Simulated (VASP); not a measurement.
**SiC (Moissanite 3C): time-dependent DFT spectra**

Which functionals bind an exciton in SiC (Moissanite 3C)? The cell is of the zinc-blende type, one of the forms listed for this formula. The start is a cell from a database of measured crystal structures.

Calculated with VASP 6.6.1; LDA; plane waves and PAW (Si, C), in the first sound run; inputs show where later runs differ.

### 1. Starting point

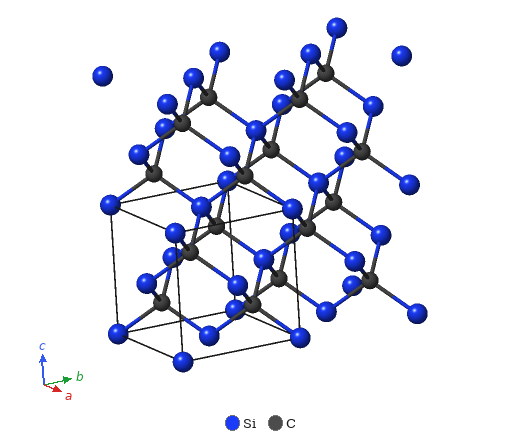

Start, viewed from a free direction; silicon blue, carbon dark grey. 1×2×2 cells are drawn. This picture shows the conventional cell, with its axes. Bonds to atoms that aren't drawn are left out. Some periodic images of atoms are drawn too.

### 2. Ground state at LDA

Many-body steps start from the orbitals of a self-consistent run, here LDA. A small SIGMA keeps every occupation at zero or full.

INCAR reads:

```
SYSTEM = SiC
PREC = Accurate
ENCUT = 420
EDIFF = 1E-08
NELM = 100
ISMEAR = 0
SIGMA = 0.01
LREAL = .FALSE.
ALGO = Normal
GGA = CA
NBANDS = 10
LORBIT = 11
LWAVE = .TRUE.
LCHARG = .FALSE.
KPAR = 4
```

POSCAR reads:

```
SiC
1.0
    0.0000000000      2.1790000000      2.1790000000
    2.1790000000      0.0000000000      2.1790000000
    2.1790000000      2.1790000000      0.0000000000
Si C
1 1
Direct
    0.0000000000      0.0000000000      0.0000000000
    0.7500000000      0.7500000000      0.7500000000
```

KPOINTS reads:

```
Automatic mesh
0
Gamma
6 6 6
0 0 0
```

Potentials, in the order of the species: Si and C (PBE family, release 64).

Run with:

```console
$ mpirun -np 4 vasp_std
```

The log of the run:

```text
[banner, memory and clock lines left out]
running    4 mpi-ranks, on    1 nodes
 distrk:  each k-point on    1 cores,    4 groups
 distr:  one band on    1 cores,    1 groups

 POSCAR found type information on POSCAR SiC
 POSCAR found :  2 types and       2 ions
|                                                                             |
|               ----> ADVICE to this user running VASP <----                  |
|                                                                             |
|     You enforced a specific xc type in the INCAR file but a different       |
|     [... a line on the potential file left out ...]
|     I HOPE YOU KNOW WHAT YOU ARE DOING!                                     |
|                                                                             |

 LDA part: xc-table for (Slater(with rela. corr.)+CA(PZ))
 , standard interpolation
 POSCAR, INCAR and KPOINTS ok, starting setup
 FFT: planning ... GRIDC
 FFT: planning ... GRID_SOFT
 FFT: planning ... GRID
 WAVECAR not read
 entering main loop
       N       E                     dE             d eps       ncg     rms          rms(c)
DAV:   1    -0.143325131454E+01   -0.14333E+01   -0.34549E+03   336   0.562E+02
DAV:   2    -0.180552326143E+02   -0.16622E+02   -0.15238E+02   396   0.103E+02
DAV:   3    -0.184932356522E+02   -0.43800E+00   -0.43745E+00   376   0.143E+01
DAV:   4    -0.184946138182E+02   -0.13782E-02   -0.13781E-02   370   0.999E-01
DAV:   5    -0.184946191710E+02   -0.53528E-05   -0.53527E-05   366   0.584E-02    0.821E+00
DAV:   6    -0.166659941803E+02    0.18286E+01   -0.69243E+00   332   0.126E+01    0.338E+00
DAV:   7    -0.165952126115E+02    0.70782E-01   -0.34930E-01   372   0.366E+00    0.162E+00
DAV:   8    -0.165754009165E+02    0.19812E-01   -0.28692E-02   328   0.106E+00    0.140E-01
DAV:   9    -0.165751474364E+02    0.25348E-03   -0.16649E-03   396   0.235E-01    0.837E-02
DAV:  10    -0.165751576482E+02   -0.10212E-04   -0.10971E-04   338   0.660E-02    0.243E-02
DAV:  11    -0.165751577622E+02   -0.11406E-06   -0.44278E-06   364   0.127E-02    0.917E-03
DAV:  12    -0.165751575681E+02    0.19417E-06   -0.47665E-07   340   0.386E-03    0.545E-04
DAV:  13    -0.165751575689E+02   -0.83833E-09   -0.83489E-09   236   0.606E-04
   1 F= -.16575158E+02 E0= -.16575158E+02  d E =-.229459E-39
 writing wavefunctions
```

Elapsed: 1.4 s, on 4 MPI ranks of Intel Xeon 6975P-C (Granite Rapids), shared host; peak memory 0.43 GiB; 2.8 s of CPU time.

The logs omit lines about the potential files and the build; timing stands in the text.

OUTCAR, selected parts (step 2):

```text
ion  position               nearest neighbor table
   1  0.000  0.000  0.000-   2 1.89   2 1.89   2 1.89   2 1.89
   2  0.750  0.750  0.750-   1 1.89   1 1.89   1 1.89   1 1.89

  LATTYP: Found a face centered cubic cell.
 ALAT       =     4.3580000000

 Subroutine GETGRP returns: Found 24 space group operations
 (whereof 24 operations were pure point group operations)

The static configuration has the point symmetry T_d .

 Found     16 irreducible k-points:

   k-points           NKPTS =     16   k-points in BZ     NKDIM =     16   number of bands    NBANDS=     10

   dimension x,y,z NGX =    24 NGY =   24 NGZ =   24
   dimension x,y,z NGXF=    48 NGYF=   48 NGZF=   48

   ENCUT  =  420.0 eV  30.87 Ry    5.56 a.u.   5.15  5.15  5.15*2*pi/ulx,y,z

   NELECT =       8.0000    total number of electrons

 k-points in reciprocal lattice and weights: Automatic mesh
   0.00000000  0.00000000  0.00000000       0.005
   0.16666667  0.00000000  0.00000000       0.037
   0.33333333  0.00000000  0.00000000       0.037
   0.50000000  0.00000000  0.00000000       0.019
   0.16666667  0.16666667  0.00000000       0.028
   0.33333333  0.16666667  0.00000000       0.111
   0.50000000  0.16666667  0.00000000       0.111
  -0.33333333  0.16666667  0.00000000       0.111
  -0.16666667  0.16666667  0.00000000       0.056
[...]
-0.33333333  0.33333333  0.16666667       0.111
  -0.33333333  0.50000000  0.16666667       0.056

 average (electrostatic) potential at core
       1 -79.9338       2 -44.8115

 E-fermi :   8.0129

 k-point     1 :       0.0000    0.0000    0.0000
  band No.  band energies     occupation
      1      -7.4214      2.00000
      2       7.9224      2.00000
      3       7.9224      2.00000
      4       7.9224      2.00000
      5      14.1990      0.00000
      6      15.1064      0.00000
      7      15.1064      0.00000
      8      15.1064      0.00000
      9      22.4764      0.00000
    ...

 k-point     2 :       0.1667    0.0000    0.0000
  band No.  band energies     occupation
      1      -6.8796      2.00000
      2       5.5599      2.00000
      3       7.5883      2.00000
      4       7.5883      2.00000
      5      14.2201      0.00000
      6      15.6290      0.00000
      7      15.6290      0.00000
      8      16.1997      0.00000
      9      20.8863      0.00000
    ...

 k-point     3 :       0.3333    0.0000    0.0000
  band No.  band energies     occupation
      1      -5.3398      2.00000
      2       1.7429      2.00000
      3       7.0681      2.00000
      4       7.0681      2.00000
      5      13.5625      0.00000
      6      15.4678      0.00000
      7      15.4678      0.00000
      8      17.7135      0.00000
      9      22.1589      0.00000
    ...

  Total       -0.4624482     -0.4624482     -0.4624482      0.0000000      0.0000000      0.0000000
  in kB      -35.8073368    -35.8073368    -35.8073368      0.0000000      0.0000000      0.0000000
  external PRESSURE =     -35.8073368 kB  Pullay stress =       0.0000000 kB

  energy-cutoff  :      420.00
  volume of cell :       20.69
      direct lattice vectors                 reciprocal lattice vectors
     0.000000000  2.179000000  2.179000000    -0.229463056  0.229463056  0.229463056
     2.179000000  0.000000000  2.179000000     0.229463056 -0.229463056  0.229463056
     2.179000000  2.179000000  0.000000000     0.229463056  0.229463056 -0.229463056

 POSITION                                       TOTAL-FORCE (eV/Angst)
 -----------------------------------------------------------------------------------
      0.00000      0.00000      0.00000        -0.000000     -0.000000     -0.000000
      3.26850      3.26850      3.26850         0.000000      0.000000      0.000000
 -----------------------------------------------------------------------------------
    total drift:                               -0.000000     -0.000000     -0.000000

  FREE ENERGIE OF THE ION-ELECTRON SYSTEM (eV)
  ---------------------------------------------------
  free  energy   TOTEN  =       -16.5751575689 eV

  energy  without entropy=      -16.5751575689  energy(sigma->0) =      -16.57515757

 total charge
# of ion       s       p       d       tot
------------------------------------------
    1        0.706   0.975   0.000   1.681
    2        0.823   1.714   0.000   2.537
--------------------------------------------------
tot          1.529   2.689   0.000   4.218

[... 3 further parts left out ...]
```

The gap is read on the k-mesh alone, so it is an upper bound where the band edges lie off the mesh. The PAW data sets were made with PBE, though LDA sets exist; this is a small mismatch.

A gap read on the k-mesh alone can miss the band edges.

Numbers from this step:

| Item | Value |
| --- | --- |
| free energy (TOTEN) | -16.58 eV |
| Fermi energy | 8.013 eV |
| pressure | -3.581 GPa |
| gap on the k-mesh | 1.298 eV |
| least direct gap on the k-mesh | 4.514 eV |

### 3. Empty bands, functional LDA

ALGO = Exact diagonalises the converged Hamiltonian in one step, and LOPTICS writes the k-derivatives of the orbitals (WAVEDER), which give the transition dipoles.

INCAR reads:

```
SYSTEM = SiC
PREC = Accurate
ENCUT = 420
ISMEAR = 0
SIGMA = 0.01
LREAL = .FALSE.
GGA = CA
NBANDS = 20
ALGO = Exact
NELM = 1
LWAVE = .TRUE.
LCHARG = .FALSE.
LOPTICS = .TRUE.
NEDOS = 1000
CSHIFT = 0.1
```

POSCAR is that of step 2.

KPOINTS is that of step 2.

Run with:

```console
$ mpirun -np 4 vasp_std
```

The log of the run:

```text
[banner, memory and clock lines left out]
running    4 mpi-ranks, on    1 nodes
 distrk:  each k-point on    4 cores,    1 groups
 distr:  one band on    1 cores,    4 groups

 POSCAR found type information on POSCAR SiC
 POSCAR found :  2 types and       2 ions
 [... a notice as in an earlier step ...]

 LDA part: xc-table for (Slater(with rela. corr.)+CA(PZ))
 , standard interpolation
 found WAVECAR, reading the header
  number of bands has changed, file:    10 present:    20
  trying to continue reading WAVECAR, but it might fail
 POSCAR, INCAR and KPOINTS ok, starting setup
 FFT: planning ... GRIDC
 FFT: planning ... GRID_SOFT
 FFT: planning ... GRID
 reading WAVECAR
 random initialization beyond band           10
 the WAVECAR file was read successfully
 initial charge from wavefunction
 entering main loop
       N       E                     dE             d eps       ncg     rms          rms(c)
DIA:   1    -0.165751575702E+02   -0.16575E+02    0.00000E+00     0   0.000E+00
   1 F= -.16575158E+02 E0= -.16575158E+02  d E =-.752913E-16
 writing wavefunctions
 optical routines
 imaginary and real dielectric function
 recalculating local potential from charge density
 direction            1
 direction            2
 direction            3
```

The job ended after 2.2 s (4 MPI ranks; peak memory 0.46 GiB).

Parts of OUTCAR (step 3):

```text
The static configuration has the point symmetry T_d .

 Found     16 irreducible k-points:

   k-points           NKPTS =     16   k-points in BZ     NKDIM =     16   number of bands    NBANDS=     20

   NELECT =       8.0000    total number of electrons

 E-fermi :   7.9751

 k-point     1 :       0.0000    0.0000    0.0000
  band No.  band energies     occupation
      1      -7.4213      2.00000
      2       7.9225      2.00000
      3       7.9225      2.00000
      4       7.9225      2.00000
      5      14.1991      0.00000
      6      15.1064      0.00000
      7      15.1064      0.00000
      8      15.1064      0.00000
      9      22.4764      0.00000
    ...

 k-point     2 :       0.1667    0.0000    0.0000
  band No.  band energies     occupation
      1      -6.8796      2.00000
      2       5.5599      2.00000
      3       7.5883      2.00000
      4       7.5883      2.00000
      5      14.2202      0.00000
      6      15.6290      0.00000
      7      15.6290      0.00000
      8      16.1997      0.00000
      9      20.8863      0.00000
    ...

  Total       -0.4625490     -0.4625490     -0.4625490      0.0000000      0.0000000     -0.0000000
  in kB      -35.8151391    -35.8151391    -35.8151391      0.0000000      0.0000000     -0.0000000
  external PRESSURE =     -35.8151391 kB  Pullay stress =       0.0000000 kB

 POSITION                                       TOTAL-FORCE (eV/Angst)
 -----------------------------------------------------------------------------------
      0.00000      0.00000      0.00000        -0.000000      0.000000     -0.000000
      3.26850      3.26850      3.26850         0.000000     -0.000000      0.000000
 -----------------------------------------------------------------------------------
    total drift:                               -0.000000     -0.000000     -0.000000

  FREE ENERGIE OF THE ION-ELECTRON SYSTEM (eV)
  ---------------------------------------------------
  free  energy   TOTEN  =       -16.5751575702 eV

  energy  without entropy=      -16.5751575702  energy(sigma->0) =      -16.57515757

 plasma frequency squared (from intraband transitions) (eV^2)
  --------------------------------------------------------------------------------------
       0.000       0.000      -0.000
       0.000       0.000       0.000
      -0.000       0.000       0.000

[... 7 parts as in an earlier step ...]

[... 5 further parts left out ...]
```

WAVECAR now holds 20 bands for 8 electrons. Its independent-particle dielectric tensor has xx, yy, zz = 7.9, 7.9, 7.9 on this mesh, which isn't tested for convergence in mesh or bands and lacks local fields.

### 4. Casida equation on LDA

This step: time-dependent LDA, Casida form; plane waves and PAW (Si, C) (VASP 6.6.1).

The Casida equation, in the Tamm-Dancoff approximation (ANTIRES = 0), couples the pairs by a local exchange-correlation kernel; a semilocal kernel is short-ranged. On this coarse mesh the spectra break into peaks of single stars of k points, and those at the smallest gap weigh too much.

INCAR reads:

```
SYSTEM = SiC
PREC = Accurate
ENCUT = 420
ISMEAR = 0
SIGMA = 0.01
LREAL = .FALSE.
GGA = CA
NBANDS = 20
ALGO = TDHF
NBANDSO = 4
NBANDSV = 4
OMEGAMAX = 25
NEDOS = 1000
CSHIFT = 0.1
PRECFOCK = Fast
LWAVE = .FALSE.
LCHARG = .FALSE.
ANTIRES = 0
LFXC = .TRUE.
LADDER = .FALSE.
```

POSCAR is that of step 3.

KPOINTS is that of step 3.

Run with:

```console
$ mpirun -np 4 vasp_std
```

The log of the run:

```text
[banner, memory and clock lines left out]
running    4 mpi-ranks, on    1 nodes
 distrk:  each k-point on    4 cores,    1 groups
 distr:  one band on    1 cores,    4 groups

 POSCAR found type information on POSCAR SiC
 POSCAR found :  2 types and       2 ions
|                                                                             |
|               ----> ADVICE to this user running VASP <----                  |
|                                                                             |
|     You enforced a specific xc type in the INCAR file but a different       |
|     [... a line on the potential file left out ...]
|     I HOPE YOU KNOW WHAT YOU ARE DOING!                                     |
|                                                                             |

|                                                                             |
|           W    W    AA    RRRRR   N    N  II  N    N   GGGG   !!!           |
|           W    W   A  A   R    R  NN   N  II  NN   N  G    G  !!!           |
|           W    W  A    A  R    R  N N  N  II  N N  N  G       !!!           |
|           W WW W  AAAAAA  RRRRR   N  N N  II  N  N N  G  GGG   !            |
|           WW  WW  A    A  R   R   N   NN  II  N   NN  G    G                |
|           W    W  A    A  R    R  N    N  II  N    N   GGGG   !!!           |
|                                                                             |
|     The default for ENCUTGWSOFT is different in this version of VASP.       |
|     please manually set ENCUTGWSOFT =280 in the INCAR file.                 |
|                                                                             |

 LDA part: xc-table for (Slater(with rela. corr.)+CA(PZ))
 , standard interpolation
 found WAVECAR, reading the header
 POSCAR, INCAR and KPOINTS ok, starting setup
 FFT: planning ... GRIDC
 FFT: planning ... GRID_SOFT
 FFT: planning ... GRID
 reading WAVECAR
 the WAVECAR file was read successfully
 initial charge from wavefunction
 available memory per node:     90.96 GB, setting MAXMEM to     93146

 The Fermi energy was updated, please check that it is located mid-gap
 values below the HOMO (VB) or above the LUMO (CB) will cause erroneous energies
 E-fermi :   8.5716

 the WAVEDER file was read successfully
 responsefunction array rank=     232
 LDA part: xc-table for (Slater(with rela. corr.)+CA(PZ))
 , standard interpolation

 min. memory requirement per mpi rank     51.3 MB, per node    205.3 MB

 Doing            0  frequencies on each core in blocks of            0
 parallelization over k-points
 Using distributed matrix
 Using distributed eigensolver
 allocating two-electron 4 orbital integral table    4    4    4    4
 BSE setting up matrix
 available memory per node:     90.91 GB, setting MAXMEM to     93086
 Calculate matrix elements of the BSE Hamiltonian:
 Workload is divided into blocks of two-electron 4 orbital integrals computed in
  parallel.
 Each block/integral has dimensions  of (   4,   4,   4,   4) orbitals
 Total number of blocks/integrals:                23436
 Number of spins:                                     1
 Number of kpoints:                                 216
 Spin channel:                                        1
  Number of blocks of unoccupied bands:               1
  Number of blocks of occupied bands:                 1
 Number of rows/columns of blocks:                  216

                                                        Time (sec)
               Integrals                 Ranks       Real         CPU
  [         1 -        864/     23436]     4         0.13        0.00
  [       865 -       1728/     23436]     4         0.27        0.00
  [      1729 -       2592/     23436]     4         0.40        0.00
  [      2593 -       3456/     23436]     4         0.53        0.00
  [      3457 -       4320/     23436]     4         0.66        0.00
  [      4321 -       5184/     23436]     4         0.79        0.00
  [      5185 -       6048/     23436]     4         0.92        0.00
  [      6049 -       6912/     23436]     4         1.06        0.00
  [      6913 -       7776/     23436]     4         1.19        0.00
  [      7777 -       8640/     23436]     4         1.32        0.00
  [      8641 -       9504/     23436]     4         1.44        0.00
  [      9505 -      10368/     23436]     4         1.57        0.00
  [     10369 -      11232/     23436]     4         1.70        0.00
  [     11233 -      12096/     23436]     4         1.83        0.00
  [     12097 -      12960/     23436]     4         1.95        0.00
  [     12961 -      13824/     23436]     4         2.08        0.00
  [     13825 -      14688/     23436]     4         2.21        0.00
  [     14689 -      15552/     23436]     4         2.34        0.00
  [     15553 -      16416/     23436]     4         2.48        0.00
  [     16417 -      17280/     23436]     4         2.61        0.00
  [     17281 -      18144/     23436]     4         2.75        0.00
  [     18145 -      19008/     23436]     4         2.89        0.00
  [     19009 -      19872/     23436]     4         3.02        0.00
  [     19873 -      20736/     23436]     4         3.15        0.00
  [     20737 -      21600/     23436]     4         3.28        0.00
  [     21601 -      22464/     23436]     4         3.41        0.00
  [     22465 -      23328/     23436]     4         3.54        0.00
  [     23329 -      23436/     23436]     4         3.57        0.00

 BSE redistributing all elements
 BSE diagonalizing matrix PDSYEVX_ZHEEVX_DESC
 BSE calculating oscillator strength
```

Elapsed: 15 s, on 4 MPI ranks; peak memory 1.2 GiB; 57 s of CPU time.

OUTCAR, selected parts (step 4):

```text
The static configuration has the point symmetry T_d .

 Found     16 irreducible k-points:

   k-points           NKPTS =     16   k-points in BZ     NKDIM =    216   number of bands    NBANDS=     20

   NELECT =       8.0000    total number of electrons

 E-fermi :   8.5716

[... 7 parts as in an earlier step ...]
```

This step gave:

* lowest excitation: 4.514 eV

The imaginary dielectric function, xx has structure finer than the step of the table below, so its rows give means over 1 eV, whole bins alone (the curve runs from 0 to 25 eV). Peaks (eV: height): 5.5: 21.9, 5.9: 13.8, 6.6: 48.9, 8.4: 15.3, 11.0: 11.0.

From 4 filled and 4 empty bands alone, without any pair above OMEGAMAX = 25 eV, so strength is missing wherever others contribute; lines are broadened by CSHIFT, which also makes the tail under the first line. The imaginary dielectric function, xx by photon energy; means over each step:

```tsv
photon energy (eV)	imaginary dielectric function, xx
1	0.0301
2	0.0721
3	0.158
4	0.984
5	6.94
6	12.4
7	18.7
8	9.85
9	7.03
10	4.71
11	7.99
12	3.36
13	1.24
14	0.774
15	0.783
16	0.553
17	0.435
18	0.248
19	0.218
20	0.0644
21	0.0517
22	0.0572
23	0.0419
24	0.0241
```

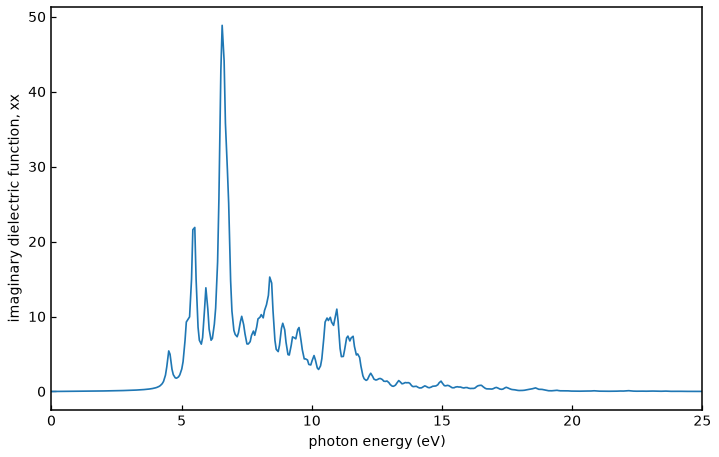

Imaginary dielectric function, xx, plotted against photon energy.

The lowest excitation lies at 4.514 eV, +0 meV against the direct gap of these orbitals. It is dark; the first state with over 2 % of the strongest strength among the lowest 40 lies at 4.518 eV. Peak heights aren't converged with the mesh, least of all at the onset.

[end of part 1 of 3]

[Lines on the potential files, build, host, timing and source positions are cut from VASP's logs without a mark.]

[Logs are printed without paths, hosts, clocks, repeated set-up lines and the standing remarks that a program may print on its own settings, such as how far it seeks lower states.]

[Hosts, paths, dates, database ids (printed as entryN), source tags and the programs' standing remarks are cut or masked in the printed files.]

[Pressures printed for these runs are not shown converged in the cutoff: they can be off by several GPa and have the wrong sign.]

[In band tables of VASP the shares of atoms and orbitals are scaled to a sum of 1 inside the atoms' spheres.]
